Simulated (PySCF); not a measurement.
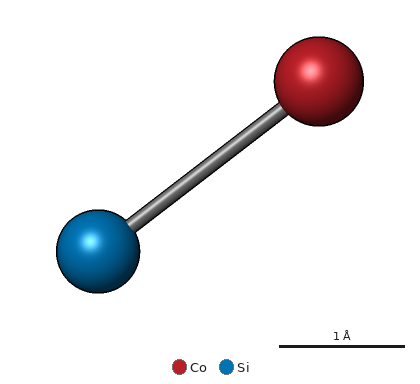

A diatomic species, drawn at its HSE06/def2-TZVPPD bond length. The species has charge −1 and is a spin singlet. Singly occupied orbitals: π↓ δ↑. Program: PySCF 2.14.0; Co def2-TZVPPD, Si def2-TZVPPD; non-relativistic.

Give the equilibrium distance, the harmonic wavenumber and the dissociation energy to ground-configuration atoms with HF/def2-TZVPPD; HSE06/def2-TZVPPD; MP2/def2-TZVPPD; PBE/def2-TZVPPD; SCS-MP2/def2-TZVPPD; TPSS/def2-TZVPPD.

The species is CoSi(-).

```json
{"level": "HF/def2-TZVPPD", "r_e (Å)": "2.641", "ω_e (cm⁻¹)": "173", "D_e (eV)": "−0.69"}
{"level": "HSE06/def2-TZVPPD", "r_e (Å)": "2.249", "ω_e (cm⁻¹)": "308", "D_e (eV)": "2.40"}
{"level": "MP2/def2-TZVPPD", "r_e (Å)": "2.266", "ω_e (cm⁻¹)": "299", "D_e (eV)": "2.45"}
{"level": "PBE/def2-TZVPPD", "r_e (Å)": "2.129", "ω_e (cm⁻¹)": "367", "D_e (eV)": "3.64"}
{"level": "SCS-MP2/def2-TZVPPD", "r_e (Å)": "2.306", "ω_e (cm⁻¹)": "280", "D_e (eV)": "1.99"}
{"level": "TPSS/def2-TZVPPD", "r_e (Å)": "2.156", "ω_e (cm⁻¹)": "345", "D_e (eV)": "3.19"}
```

The determinant isn't a pure spin state (⟨S²⟩ up to 2.80).
